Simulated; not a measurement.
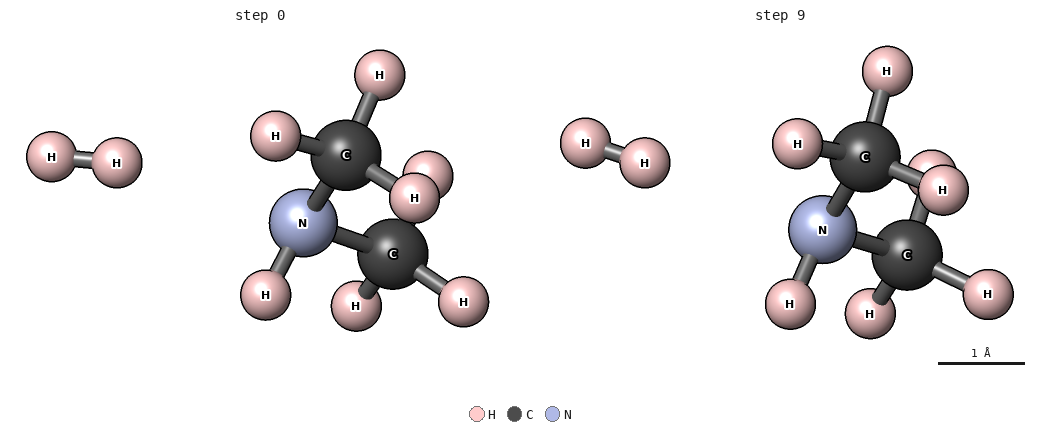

The structure of C2H9N (coarse preliminary run) before (left) and after (right) a relaxation, at one scale.

Style: ball-and-stick. Shown from a free direction.

Computed with RKS PBE-D4/def2-SVP. (force threshold 0.03 eV/Å; at most 250 steps)

> Summarise the run.

After 8 accepted moves (9 points after the start) the energy has fallen by 5.97 kJ/mol. Largest force component: 0.63 eV/Å at the start, 0.026 eV/Å at the end. The line search rejected the trial step at point 7 of the run, counted from 0. The forces were under the threshold at step 5 (counted from 0), but the run went on from there. An H atom moves most after the best rigid fit: 0.29 Å. Largest moves by element: H 0.29 Å, N 0.12 Å, C 0.07 Å. Near-neighbour distances that change, for instance: C–H 1.101 → 1.123 Å, C–H 1.088 → 1.109 Å, H–N 1.017 → 1.027 Å, H–H 0.783 → 0.778 Å.

Limits of the set-up: the start holds two separate molecules, 2.4 Å apart at their closest, whose relative position is a soft coordinate.

Run time: a run of the calculation behind this (12 atoms in its input) took 6.5 s of wall time on 4 threads of Arm Neoverse V2. Command: `dft run in.yaml --threads 4 --pin off --events-out ev --progress --plain --max-ram 9574MiB`. The host was shared with other jobs. The program was a development build.
